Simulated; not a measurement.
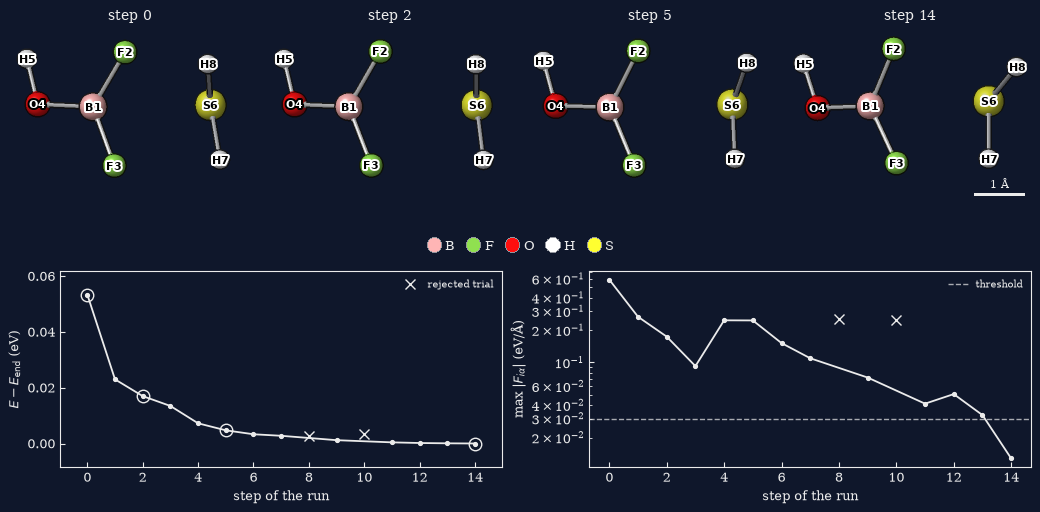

Frames of a relaxation of BH$_{3}$SOF$_{2}$, marked on the history of the run. The picture is a ball-and-stick view, seen at a tilt.

The run was meant to prepare an end point of a later path (reaction) calculation, from a guessed geometry; whether the relaxed structure still is that end point isn't judged here.

All numbers below come from an electronic-structure code, RKS PBE-D4/def2-SVP. Set-up: no spin polarisation; force threshold 0.03 eV/Å; at most 50 steps.

Describe the path.

The largest move after the best rigid fit is that of H8, 0.59 Å. Largest moves by element: H 0.59 Å, F 0.28 Å, S 0.09 Å, O 0.08 Å, B 0.08 Å. Near-neighbour distances that change, for instance: S6–H8 1.384 → 1.361 Å, B1–F2 1.337 → 1.343 Å. Over 12 accepted moves (14 points after the start) the energy falls by 0.053 eV. The largest force component goes from 0.59 to 0.013 eV/Å. The line search rejected the trial steps at points 8, 10 of the run, counted from 0. Cost: 23 s on 2 threads of Arm Neoverse V1 (shared host), peak memory 0.14 GiB. From step 0 to 2: H8 moves most (0.18 Å), energy −0.036 eV. From step 2 to 5: H8 moves most (0.22 Å), energy −0.012 eV. From step 5 to 14: H8 moves most (0.21 Å), energy −0.005 eV.
